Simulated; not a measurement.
## Electronic structure of CH₆F₂Si in real space

The calculation's input:

```
crystal:
  periodic: [false, false, false]
  atoms:
    - { symbol: Si, position_ang: [0.038, 0.0459, -2.1723] }
    - { symbol: H, position_ang: [-0.5274, 0.6639, -3.368] }
    - { symbol: H, position_ang: [1.3297, -0.5585, -2.4745] }
    - { symbol: H, position_ang: [-0.881, -0.9763, -1.6701] }
    - { symbol: H, position_ang: [0.2042, 1.075, -1.1425] }
    - { symbol: F, position_ang: [0.6533, -1.1549, 2.2266] }
    - { symbol: C, position_ang: [-0.1026, -0.0467, 2.1397] }
    - { symbol: F, position_ang: [0.6244, 0.9916, 2.5906] }
    - { symbol: H, position_ang: [-0.3554, 0.1276, 1.0847] }
    - { symbol: H, position_ang: [-0.9834, -0.1676, 2.7858] }
basis:
  gaussian: { orbitals: "6-31G*" }
hamiltonian:
  xc: pbe0
  dispersion: d4
relax:
  f_tol: 0.02
  max_steps: 40
scf:
  lower_state_search: "off"
output:
  orbitals: {}
```

Run with:

```sh
dft run input.yaml --threads 1 --pin off --max-ram 2048MiB --backend cpu --events-out ev --progress --plain --runs-dir out
```

The fields are those of the relaxed geometry.

At this geometry the atoms fall into two loosely joined parts.

Theory: RKS PBE0-D4/6-31G* in the program.

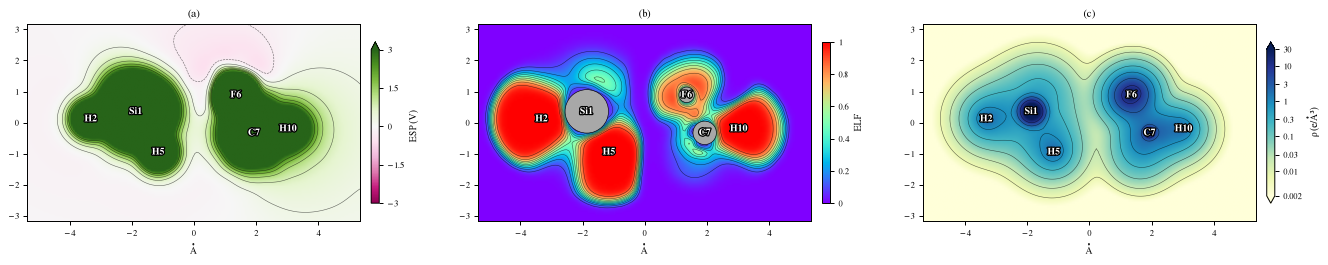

Figure 1. (a) electrostatic potential; (b) ELF; (c) total electron density on the plane of atoms H2, Si1 and H5. Grey discs cover the atomic cores in the ELF map.

### Interpret the plot.

- Atoms in the plane: Si, H, F and C.
- C–F (1.36 Å): ρ at the midpoint is about 2.2 e/Å³, with its minimum of 1.7 e/Å³ about 0.5 Å from C; the ELF peaks at about 0.85 between the atoms; a polar covalent bond.
- C–H (1.10 Å): ρ at the midpoint is about 2.2 e/Å³; the ELF climbs to about 1 towards the hydrogen, as it does in any bond to H: a covalent bond by its length.
- Si–H (1.49 Å): the density is about 0.78 e/Å³ at the midpoint; the ELF climbs to about 1 towards the hydrogen.
- The ELF also peaks beside F6, away from the bonds: lone-pair regions.
- In this plane, outside the dense part of the molecule, the potential is most negative (−0.6 V) near F6.

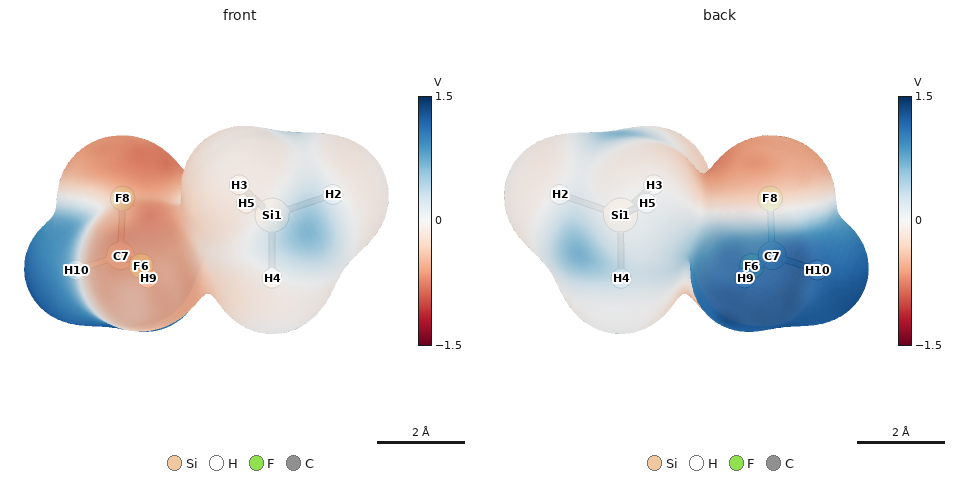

Figure 2. The molecular electrostatic potential painted on the density surface at 0.002 e/bohr³, seen from the front and from behind; red is negative and blue positive.

### Which sites attract a positive test charge, and which a negative one?

A positive charge is drawn to the negative regions and a negative charge to the positive ones. The most negative region (about −0.8 V) lies over F6 and F8, the most positive (about +1.3 V) over C7, H9 and H10.

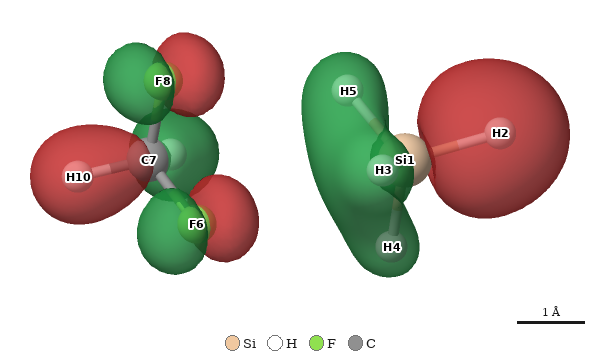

Figure 3. The HOMO at ±0.1 Å⁻³ᐟ² (green and red are the two phases), seen across its widest extent.

### What is the character of this orbital?

By Hirshfeld shares it lies mainly on Si1 (about 25 %), H2 (about 25 %), F6 (about 10 %), F8 (about 10 %) and C7 (about 10 %). Its energy is −9.46 eV.

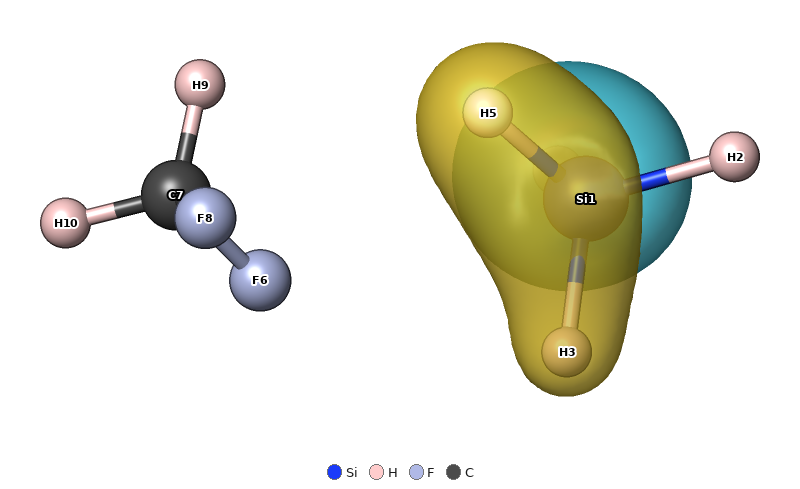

Figure 4. The HOMO−1 at ±0.15 Å⁻³ᐟ² (yellow and cyan are the two phases), seen from one side.

### What is the character of this orbital?

It lies mainly on Si1 (about 45 %), H4 (about 35 %) and H5 (about 15 %). Its energy is −9.62 eV.

Time and hardware: the PBE0-D4/6-31G* relaxation behind this (10 atoms in its input) took 75 s of wall time on one thread (processor not recorded). The program was a development build.
